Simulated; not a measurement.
**Geometry relaxation, with input and output: Al₈O₉ (part 1 of 3)**

Al₈O₉ (P1, 17 atoms in the cell), computed with DFT PBE, scalar-relativistic, plane waves, PAW, no spin polarisation.

The structure was built on a prototype by a generator; it need not be a known phase. It belongs to a series of runs on one base structure; here: 3 of 12 O atoms taken out at random. Figures and captions count atoms from 1; the log counts them from 0 in places.

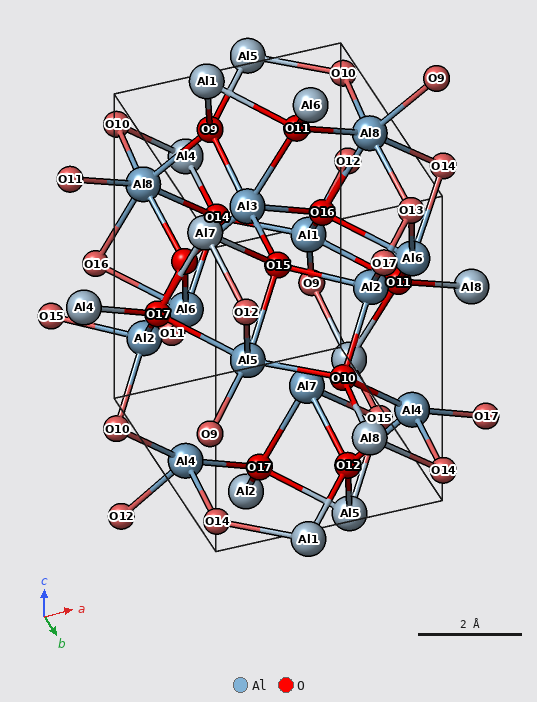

Figure 1. The starting structure (ball-and-stick view of the cell of the calculation, seen at an oblique angle; neighbours outside the cell are drawn fainter; atoms are numbered from 1 in the order of the input). An atom can appear more than once, as a periodic image.

The input:
```yaml
crystal:
  lattice:
    - [-2.4043549646, -4.1644649582, 0.0]
    - [2.4043549646, -1.388154986, -4.3744982111]
    - [4.8087099293, -2.7763099721, 4.3744982111]
  atoms:
    - { symbol: Al, position: [0.5031259771, 0.7902599517, 0.8515150828] }
    - { symbol: Al, position: [0.0011426236, 0.2943334321, 0.3455765235] }
    - { symbol: Al, position: [0.4972084004, 0.2037513365, 0.6503656466] }
    - { symbol: Al, position: [0.0023890316, 0.6981031774, 0.1460822292] }
    - { symbol: Al, position: [0.4969103879, 0.2078648828, 0.14707266] }
    - { symbol: Al, position: [0.0014843415, 0.7018878178, 0.6454860273] }
    - { symbol: Al, position: [0.4932332498, 0.7972287916, 0.3595607471] }
    - { symbol: Al, position: [0.9971076016, 0.2925453745, 0.851042367] }
    - { symbol: O, position: [0.3546939662, 0.1535133801, 0.9012351456] }
    - { symbol: O, position: [0.854184226, 0.3496190144, 0.1010390838] }
    - { symbol: O, position: [0.8067286224, 0.9974116393, 0.7508945022] }
    - { symbol: O, position: [0.6514887068, 0.8464275317, 0.0970434574] }
    - { symbol: O, position: [0.1556629034, 0.3461532696, 0.5981829772] }
    - { symbol: O, position: [0.1592467918, 0.6539037431, 0.898411587] }
    - { symbol: O, position: [0.6521736428, 0.1556913198, 0.406971356] }
    - { symbol: O, position: [0.6918793815, 0.5049459656, 0.7489545197] }
    - { symbol: O, position: [0.1924000433, 0.9992477721, 0.2450835125] }
  symmetry: { detect: false }
basis:
  ecutwfc: 420
kpoints:
  mp_grid: { grid: [3, 3, 2], shift: [0.0, 0.0, 0.5] }
hamiltonian:
  xc: pbe
scf:
  occupations: { method: gaussian, width: 0.1 }
  lower_state_search: "off"
output:
  forces: true
  stress: true
  eigenvalues: true
relax:
  adjacent_minimum: "off"
  f_tol: 0.04
  max_steps: 50
  cell: { stress_tol: 0.3 }
```

Run as:
```bash
dft run input.yaml --threads 4 --pin off --max-ram 9216MiB --backend cpu --events-out ev --progress --plain --runs-dir out
```

Log:
```
Engine: dft, x86_64-unknown-linux-gnu
Pseudopotentials: kind: paw
Pseudopotential: Al, paw, valence charge 3, recommended cutoff 420 eV (normal), Al.paw
Pseudopotential: O, paw, valence charge 6, recommended cutoff 420 eV (normal), O.paw
Functional definition: PBE
  parameter kappa = 0.804
  parameter beta = 0.06672455060314922
  exchange = pbe_x(kappa = kappa, mu = beta*pi^2/3)
  correlation = pbe_c(beta = beta)
Crystal: 17 atoms, lattice volume = 175.205 Å³
Basis set: ecut = 420 eV, 3415 PW (Γ), exchange–correlation on 72×72×96 points (8 copies of the dense FFT grid, shifted against one another)
Bands: 56, of which v1, the nominal top of the filled ones, is band 39 counted from 1 (38 counted from 0)
Symmetry: 1 space group operations
k-points: 9 of 18 (time reversal used)
Non-local potential: Al, projectors of the file, l = 0: 2, l = 1: 2, l = 2: 1
Non-local potential: O, projectors of the file, l = 0: 2, l = 1: 2, l = 2: 1
PAW form: soft (Blöchl's): semilocal exchange-correlation on the pseudo side does not see the compensation charge
PAW one-centre angular grid: Al, 110 points (default); XC on 64 Gauss nodes
PAW one-centre angular grid: O, 110 points (default); XC on 64 Gauss nodes
Initial density: superposition of atomic densities (neutral atoms: chi_scale 0, normalization atom), corrected by the library's trained network
Initial wavefunctions: pseudopotential atomic-orbital guess
Functional: x = pbe(κ = 0.804, μ = 0.2195149727645171), c = pbe(β = 0.06672455060314922)
SCF iter   1: F=—  HF=-9424.819916 eV  |F-HF|=—  |Δ(HF+E_count)|=         —  Δρ=6.95e-3  dr2=8.09e-2  ethr=1.77e-3  ⟨swp⟩=6.9  Hψ=2379  notcnv=0  defer=21
preconditioner: auto → Resta (q_TF=auto, 2.384 Å⁻¹)  ε∞=3.7  [insulator: Δε(μ)=1.107 eV  Ē_g=15.160 eV  σ=0.100 eV  W_gap=1.00  n_scr=36 (ndim 8)  ℏωp=24.8 eV  f_vac=0.000  D(μ)=0.00/eV (n_scr^D=0)  ε∞_Penn≈3.7]
SCF iter   2: F=—  HF=-9424.803420 eV  |F-HF|=—  |Δ(HF+E_count)|=   1.65e-2  Δρ=3.00e-3  dr2=1.49e-2  ethr=1.04e-4  ⟨swp⟩=2.7  Hψ=941  notcnv=0  defer=39
SCF iter   3: F=—  HF=-9424.801177 eV  |F-HF|=—  |Δ(HF+E_count)|=   2.24e-3  Δρ=1.23e-3  dr2=3.57e-3  ethr=1.91e-5  ⟨swp⟩=3.0  Hψ=725  notcnv=0  defer=39
SCF iter   4: F=—  HF=-9424.800502 eV  |F-HF|=—  |Δ(HF+E_count)|=   6.75e-4  Δρ=3.32e-4  dr2=1.67e-4  ethr=4.58e-6  ⟨swp⟩=2.6  Hψ=645  notcnv=0  defer=39
SCF iter   5: F=—  HF=-9424.800479 eV  |F-HF|=—  |Δ(HF+E_count)|=   2.25e-5  Δρ=1.46e-4  dr2=2.75e-5  ethr=2.14e-7  ⟨swp⟩=2.0  Hψ=710  notcnv=0  defer=39
SCF iter   6: F=—  HF=-9424.800338 eV  |F-HF|=—  |Δ(HF+E_count)|=   1.41e-4  Δρ=2.91e-5  dr2=1.24e-6  ethr=3.52e-8  ⟨swp⟩=2.1  Hψ=697  notcnv=0  defer=39
SCF iter   7: F=—  HF=-9424.800339 eV  |F-HF|=—  |Δ(HF+E_count)|=   4.51e-7  Δρ=1.51e-5  dr2=3.19e-7  ethr=1.59e-9  ⟨swp⟩=2.0  Hψ=732  notcnv=0  defer=39
SCF iter   8: F=-9424.800339 eV  HF=-9424.800339 eV  |F-HF|=7.96e-9  |Δ(HF+E_count)|=   3.30e-8  Δρ=4.32e-6  dr2=2.70e-8  ethr=1.28e-10  ⟨swp⟩=12.4  Hψ=2488  notcnv=0
SCF 1 converged in 8 iterations: F = -9424.800339 eV  dr2 = 2.70e-8
  greatest PAW one-centre occupation: 0.862 electrons in one spin orbital (limit 2), on the O atom at site 9 (counted from 0), in its partial waves of l = 0
relax step   1: F+E_penalty+E_count = -9424.80033875 eV  Δ(F+E_penalty+E_count) = +0.000e0 eV  max|allowed force component| = 8.944e-1 eV/Å  Δτ_max = 0.0000 Å  P = -1.357 GPa  Ω = 175.205 Å³  (8 SCF iters, dr2 threshold 1.00e-7 eV, accepted)
Crystal: 17 atoms, lattice volume = 172.521 Å³
Basis set: ecut = 420 eV, 3369 PW (Γ), exchange–correlation on 72×72×96 points (8 copies of the dense FFT grid, shifted against one another)
Initial density: handed on by an earlier stage of this run
Initial wavefunctions: those handed on with the density
iter 1 solved again at ethr=4.50e-5 eV; its pass at ethr=3.10e-3 eV (dr2=3.51e-2 eV) is discarded
SCF iter   1: F=—  HF=-9424.998648 eV  |F-HF|=—  |Δ(HF+E_count)|=         —  Δρ=4.51e-3  dr2=3.63e-2  ethr=4.50e-5  ⟨swp⟩=3.7  Hψ=2243  notcnv=0
preconditioner: auto → Resta (q_TF=auto, 2.390 Å⁻¹)  ε∞=3.7  [insulator: Δε(μ)=1.073 eV  Ē_g=15.265 eV  σ=0.100 eV  W_gap=1.00  n_scr=36 (ndim 8)  ℏωp=25.0 eV  f_vac=0.000  D(μ)=0.00/eV (n_scr^D=0)  ε∞_Penn≈3.7]
SCF iter   2: F=—  HF=-9424.991054 eV  |F-HF|=—  |Δ(HF+E_count)|=   7.59e-3  Δρ=2.30e-3  dr2=7.88e-3  ethr=4.50e-5  ⟨swp⟩=2.0  Hψ=771  notcnv=0
SCF iter   3: F=—  HF=-9424.989730 eV  |F-HF|=—  |Δ(HF+E_count)|=   1.32e-3  Δρ=9.07e-4  dr2=1.23e-3  ethr=1.01e-5  ⟨swp⟩=3.0  Hψ=845  notcnv=0
SCF iter   4: F=—  HF=-9424.989332 eV  |F-HF|=—  |Δ(HF+E_count)|=   3.97e-4  Δρ=2.13e-4  dr2=7.22e-5  ethr=1.57e-6  ⟨swp⟩=2.1  Hψ=729  notcnv=0
SCF iter   5: F=—  HF=-9424.989337 eV  |F-HF|=—  |Δ(HF+E_count)|=   4.45e-6  Δρ=9.04e-5  dr2=1.02e-5  ethr=9.26e-8  ⟨swp⟩=2.4  Hψ=803  notcnv=0
SCF iter   6: F=-9424.989336 eV  HF=-9424.989336 eV  |F-HF|=1.63e-7  |Δ(HF+E_count)|=   1.37e-6  Δρ=2.37e-5  dr2=6.87e-7  ethr=2.18e-9  ⟨swp⟩=10.4  Hψ=2635  notcnv=0
SCF 2 converged in 6 iterations: F = -9424.989336 eV  dr2 = 6.87e-7
relax step   2: F+E_penalty+E_count = -9424.98933570 eV  Δ(F+E_penalty+E_count) = -1.890e-1 eV  max|allowed force component| = 5.257e-1 eV/Å  Δτ_max = 0.0682 Å  P = -0.038 GPa  Ω = 172.521 Å³  energy of the carried Pulay correction = +1.108e-2 eV  (6 SCF iters, dr2 threshold 1.70e-6 eV, accepted)
Crystal: 17 atoms, lattice volume = 173.965 Å³
Basis set: ecut = 420 eV, 3383 PW (Γ), exchange–correlation on 72×72×96 points (8 copies of the dense FFT grid, shifted against one another)
iter 1 solved again at ethr=2.70e-4 eV; its pass at ethr=3.10e-3 eV (dr2=2.11e-1 eV) is discarded
SCF iter   1: F=—  HF=-9425.155382 eV  |F-HF|=—  |Δ(HF+E_count)|=         —  Δρ=1.08e-2  dr2=2.11e-1  ethr=2.70e-4  ⟨swp⟩=3.8  Hψ=2700  notcnv=0
preconditioner: auto → Resta (q_TF=auto, 2.387 Å⁻¹)  ε∞=3.7  [insulator: Δε(μ)=0.661 eV  Ē_g=15.066 eV  σ=0.100 eV  W_gap=1.00  n_scr=36 (ndim 8)  ℏωp=24.9 eV  f_vac=0.000  D(μ)=0.00/eV (n_scr^D=0)  ε∞_Penn≈3.7]
SCF iter   2: F=—  HF=-9425.105301 eV  |F-HF|=—  |Δ(HF+E_count)|=   5.01e-2  Δρ=5.61e-3  dr2=5.58e-2  ethr=2.70e-4  ⟨swp⟩=1.0  Hψ=504  notcnv=0
SCF iter   3: F=—  HF=-9425.092924 eV  |F-HF|=—  |Δ(HF+E_count)|=   1.24e-2  Δρ=2.36e-3  dr2=7.33e-3  ethr=7.15e-5  ⟨swp⟩=2.4  Hψ=749  notcnv=0
SCF iter   4: F=—  HF=-9425.091329 eV  |F-HF|=—  |Δ(HF+E_count)|=   1.59e-3  Δρ=5.51e-4  dr2=3.92e-4  ethr=9.40e-6  ⟨swp⟩=2.1  Hψ=772  notcnv=0
SCF iter   5: F=—  HF=-9425.091157 eV  |F-HF|=—  |Δ(HF+E_count)|=   1.72e-4  Δρ=1.25e-4  dr2=2.52e-5  ethr=5.03e-7  ⟨swp⟩=2.3  Hψ=800  notcnv=0
SCF iter   6: F=—  HF=-9425.091157 eV  |F-HF|=—  |Δ(HF+E_count)|=   2.26e-7  Δρ=6.95e-5  dr2=6.42e-6  ethr=3.23e-8  ⟨swp⟩=2.0  Hψ=798  notcnv=0
SCF iter   7: F=-9425.091156 eV  HF=-9425.091156 eV  |F-HF|=3.95e-8  |Δ(HF+E_count)|=   9.73e-7  Δρ=1.08e-5  dr2=1.92e-7  ethr=2.18e-9  ⟨swp⟩=10.7  Hψ=2557  notcnv=0
SCF 3 converged in 7 iterations: F = -9425.091156 eV  dr2 = 1.92e-7
  greatest PAW one-centre occupation: 0.862 electrons in one spin orbital (limit 2), on the O atom at site 16 (counted from 0), in its partial waves of l = 0
relax step   3: F+E_penalty+E_count = -9425.09115591 eV  Δ(F+E_penalty+E_count) = -1.018e-1 eV  max|allowed force component| = 4.881e-1 eV/Å  Δτ_max = 0.2000 Å  P = -1.330 GPa  Ω = 173.965 Å³  energy of the carried Pulay correction = +5.097e-3 eV  (7 SCF iters, dr2 threshold 1.70e-6 eV, accepted)
Crystal: 17 atoms, lattice volume = 172.107 Å³
Basis set: ecut = 420 eV, 3357 PW (Γ), exchange–correlation on 72×72×96 points (8 copies of the dense FFT grid, shifted against one another)
iter 1 solved again at ethr=8.66e-5 eV; its pass at ethr=3.10e-3 eV (dr2=6.76e-2 eV) is discarded
SCF iter   1: F=—  HF=-9425.180701 eV  |F-HF|=—  |Δ(HF+E_count)|=         —  Δρ=6.02e-3  dr2=6.88e-2  ethr=8.66e-5  ⟨swp⟩=3.2  Hψ=2257  notcnv=0
preconditioner: auto → Resta (q_TF=auto, 2.391 Å⁻¹)  ε∞=3.7  [insulator: Δε(μ)=0.639 eV  Ē_g=15.226 eV  σ=0.100 eV  W_gap=1.00  n_scr=36 (ndim 8)  ℏωp=25.0 eV  f_vac=0.000  D(μ)=0.00/eV (n_scr^D=0)  ε∞_Penn≈3.7]
SCF iter   2: F=—  HF=-9425.164889 eV  |F-HF|=—  |Δ(HF+E_count)|=   1.58e-2  Δρ=2.85e-3  dr2=1.47e-2  ethr=8.66e-5  ⟨swp⟩=2.0  Hψ=783  notcnv=0
SCF iter   3: F=—  HF=-9425.162006 eV  |F-HF|=—  |Δ(HF+E_count)|=   2.88e-3  Δρ=1.28e-3  dr2=2.35e-3  ethr=1.89e-5  ⟨swp⟩=2.9  Hψ=778  notcnv=0
SCF iter   4: F=—  HF=-9425.161581 eV  |F-HF|=—  |Δ(HF+E_count)|=   4.25e-4  Δρ=3.18e-4  dr2=1.61e-4  ethr=3.01e-6  ⟨swp⟩=2.2  Hψ=770  notcnv=0
SCF iter   5: F=—  HF=-9425.161393 eV  |F-HF|=—  |Δ(HF+E_count)|=   1.88e-4  Δρ=1.51e-4  dr2=3.02e-5  ethr=2.07e-7  ⟨swp⟩=2.4  Hψ=797  notcnv=0
SCF iter   6: F=-9425.161388 eV  HF=-9425.161387 eV  |F-HF|=2.11e-7  |Δ(HF+E_count)|=   5.61e-6  Δρ=3.36e-5  dr2=1.60e-6  ethr=2.18e-9  ⟨swp⟩=9.6  Hψ=3039  notcnv=0
SCF 4 converged in 6 iterations: F = -9425.161388 eV  dr2 = 1.60e-6
  greatest PAW one-centre occupation: 0.862 electrons in one spin orbital (limit 2), on the O atom at site 14 (counted from 0), in its partial waves of l = 0
relax step   4: F+E_penalty+E_count = -9425.16138770 eV  Δ(F+E_penalty+E_count) = -7.023e-2 eV  max|allowed force component| = 3.431e-1 eV/Å  Δτ_max = 0.0884 Å  P = +1.235 GPa  Ω = 172.107 Å³  energy of the carried Pulay correction = +1.280e-2 eV  (6 SCF iters, dr2 threshold 1.70e-6 eV, accepted)
Crystal: 17 atoms, lattice volume = 173.611 Å³
Basis set: ecut = 420 eV, 3385 PW (Γ), exchange–correlation on 72×72×96 points (8 copies of the dense FFT grid, shifted against one another)
iter 1 solved again at ethr=7.04e-5 eV; its pass at ethr=3.10e-3 eV (dr2=5.49e-2 eV) is discarded
SCF iter   1: F=—  HF=-9425.185946 eV  |F-HF|=—  |Δ(HF+E_count)|=         —  Δρ=5.49e-3  dr2=5.58e-2  ethr=7.04e-5  ⟨swp⟩=3.2  Hψ=2196  notcnv=0
preconditioner: auto → Resta (q_TF=auto, 2.388 Å⁻¹)  ε∞=3.7  [insulator: Δε(μ)=0.443 eV  Ē_g=15.092 eV  σ=0.100 eV  W_gap=1.00  n_scr=36 (ndim 8)  ℏωp=24.9 eV  f_vac=0.000  D(μ)=0.02/eV (n_scr^D=0)  ε∞_Penn≈3.7]
SCF iter   2: F=—  HF=-9425.173687 eV  |F-HF|=—  |Δ(HF+E_count)|=   1.23e-2  Δρ=2.82e-3  dr2=1.36e-2  ethr=7.04e-5  ⟨swp⟩=2.6  Hψ=784  notcnv=0
SCF iter   3: F=—  HF=-9425.171292 eV  |F-HF|=—  |Δ(HF+E_count)|=   2.40e-3  Δρ=1.38e-3  dr2=3.02e-3  ethr=1.74e-5  ⟨swp⟩=2.2  Hψ=719  notcnv=0
SCF iter   4: F=—  HF=-9425.170672 eV  |F-HF|=—  |Δ(HF+E_count)|=   6.20e-4  Δρ=2.93e-4  dr2=1.32e-4  ethr=3.87e-6  ⟨swp⟩=2.9  Hψ=965  notcnv=0
SCF iter   5: F=—  HF=-9425.170684 eV  |F-HF|=—  |Δ(HF+E_count)|=   1.26e-5  Δρ=1.04e-4  dr2=1.49e-5  ethr=1.70e-7  ⟨swp⟩=2.8  Hψ=831  notcnv=0
SCF iter   6: F=-9425.170681 eV  HF=-9425.170682 eV  |F-HF|=3.73e-7  |Δ(HF+E_count)|=   2.49e-6  Δρ=3.34e-5  dr2=1.55e-6  ethr=2.18e-9  ⟨swp⟩=9.3  Hψ=2806  notcnv=0
SCF 5 converged in 6 iterations: F = -9425.170681 eV  dr2 = 1.55e-6
relax step   5: F+E_penalty+E_count = -9425.17068130 eV  Δ(F+E_penalty+E_count) = -9.294e-3 eV  max|allowed force component| = 1.677e-1 eV/Å  Δτ_max = 0.1121 Å  P = -0.084 GPa  Ω = 173.611 Å³  energy of the carried Pulay correction = +6.560e-3 eV  (6 SCF iters, dr2 threshold 1.70e-6 eV, accepted)
Crystal: 17 atoms, lattice volume = 173.301 Å³
Basis set: ecut = 420 eV, 3381 PW (Γ), exchange–correlation on 72×72×96 points (8 copies of the dense FFT grid, shifted against one another)
iter 1 solved again at ethr=2.33e-5 eV; its pass at ethr=3.10e-3 eV (dr2=1.82e-2 eV) is discarded
```

Cost: the PBE cell relaxation behind this (17 atoms in its input) took 8.4 s (wall time) on 4 threads of AMD EPYC 9R45 (Zen 5), with a peak memory of 0.56 GiB. The host was shared, so the time is rough. The program was a development build.
